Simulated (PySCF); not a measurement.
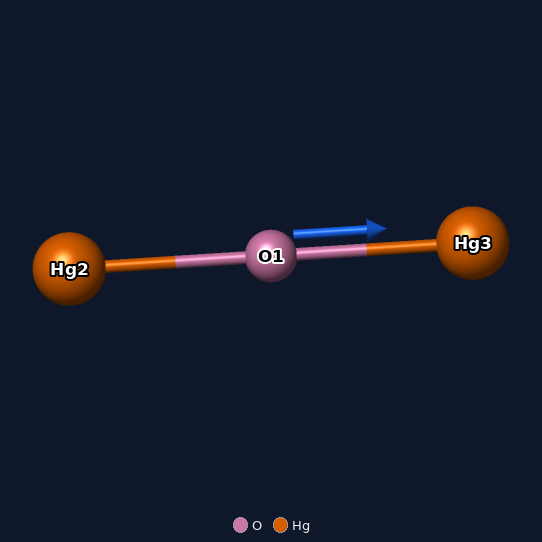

The arrows show one normal mode. Harmonic vibrations computed with RKS-based PBE0, O def2-TZVP, Hg def2-TZVP with ECP60; scalar-relativistic core potentials; density fitting (PySCF 2.14.0) at a stationary point of the same level.

### Describe the motion.

Mostly out-of-phase stretching of 2 Hg–O bonds.

### At what wavenumber does it lie?

478 cm⁻¹, symmetry σu+ in D∞h, infrared intensity 203 km/mol; it is mode 4 of 4 counted from the lowest.

The PySCF run behind this (3 atoms in its input) took 13 s of wall time on 4 threads (processor not recorded).
